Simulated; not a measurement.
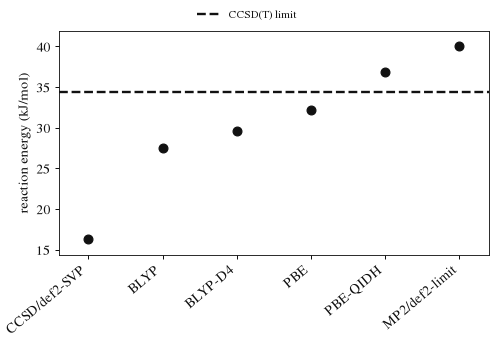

Electronic reaction energy of TiH₂O₂ClF ([OH][Ti]([OH])([F])[Cl]) + H₂O (O) → TiH₃O₃F ([OH][Ti]([OH])([OH])[F]) + HCl (Cl) (SMILES in brackets) at several levels (functionals in def2-TZVPP unless a basis is named), isolated molecules at PBE0-D4 triple-zeta geometries, minima by their frequencies, no zero-point or thermal terms. The line is frozen-core CCSD(T) at the basis limit (MP2 extrapolated from triple and quadruple zeta, plus CCSD(T) less MP2 in a smaller set). PBE-QIDH holds a correlation term that converges slowly with the basis, so part of the distance to the limit is basis error. No dispersion term is added to BLYP, PBE and PBE-QIDH. The distance of CCSD/def2-SVP to the limit includes basis error.

**What range do the values span, the line included?**

From 16.3 kJ/mol (CCSD/def2-SVP) to 40.0 kJ/mol (MP2/def2-limit).

**Which level comes closest to the line (CCSD(T) limit), and which misses most?**

Closest PBE (32.1 kJ/mol), against 34.4 kJ/mol; farthest CCSD/def2-SVP (16.3 kJ/mol).

Note: no scalar relativity up to krypton; outer-core shells are correlated without core-valence functions, which makes the correlated values less sure.
